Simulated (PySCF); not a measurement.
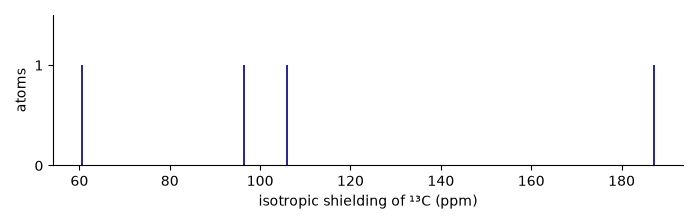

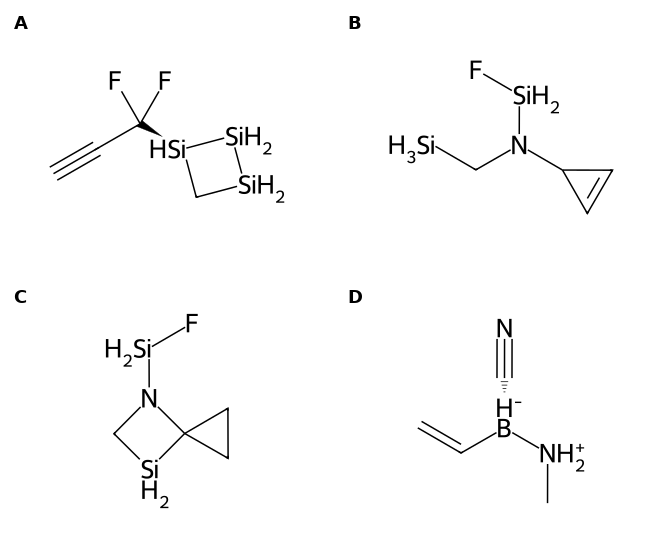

The sticks are computed shieldings of one of the molecules, for one fixed geometry (GFN2-xTB) with near-equal lines merged to their mean. Low shielding means a high chemical shift. Method: GIAO PBE0/pcSseg-1 NMR shielding, non-relativistic, gas phase (PySCF 2.14.0).

**Match the spectrum to a structure.**

A, `C#CC(F)(F)[Si@@H]1C[SiH2][SiH2]1`. Its 4 C atoms give lines at 60.5, 96.5, 106.0, 187.2 ppm.

The geometry is semi-empirical. Around Si such bond lengths and angles can be off by a tenth of an ångström or more and by several degrees, and values that hang on the shape move with them.

Time and hardware: 4 timed runs behind this (PBE0/pcSseg-1 NMR shielding; inputs of 16 to 18 atoms) took 24 to 56 s of wall time each, on one thread of Arm Neoverse V1 or Arm Neoverse V2. The hosts were shared with other jobs.
